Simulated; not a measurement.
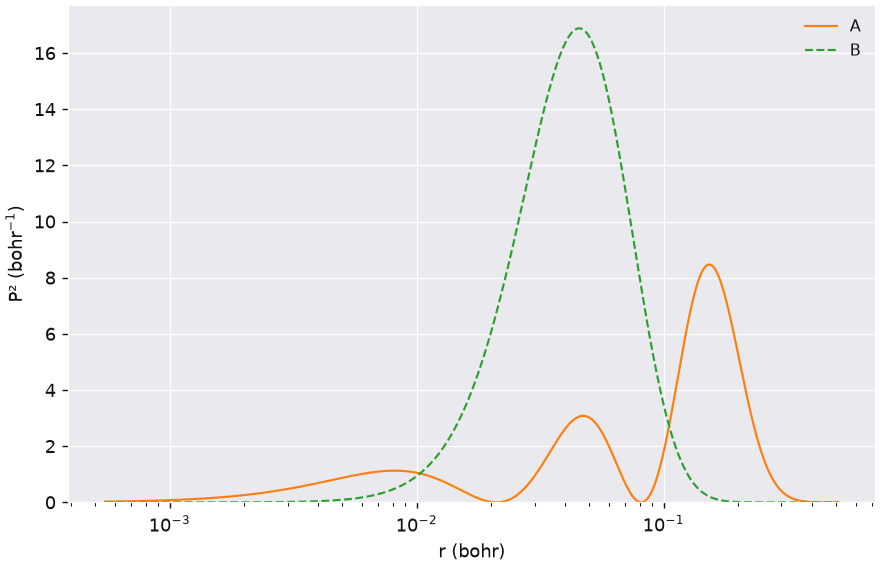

The uranium ion U⁷⁴⁺; electrons: [Ar]. Theory: non-relativistic Kohn-Sham, PBE, spin-polarised, spherical densities, point nucleus (computed with the in-house radial solver).

```
Z 92
configuration [Ar]
relativity non-relativistic
functional pbe,pbe
spin polarised
nucleus point
```

The plot shows the radial probability densities P² of 3s and 2p.

**Which curve belongs to which orbital?**

A is 3s; B is 2p. 2p: outer maximum at 0.0455 bohr, ⟨r⟩ = 0.0574 bohr, 0 nodes, eigenvalue −22.96 keV; 3s: outer maximum at 0.153 bohr, ⟨r⟩ = 0.160 bohr, 2 nodes, eigenvalue −9598 eV.

The run behind this needed 0.12 s on one thread (processor not recorded).
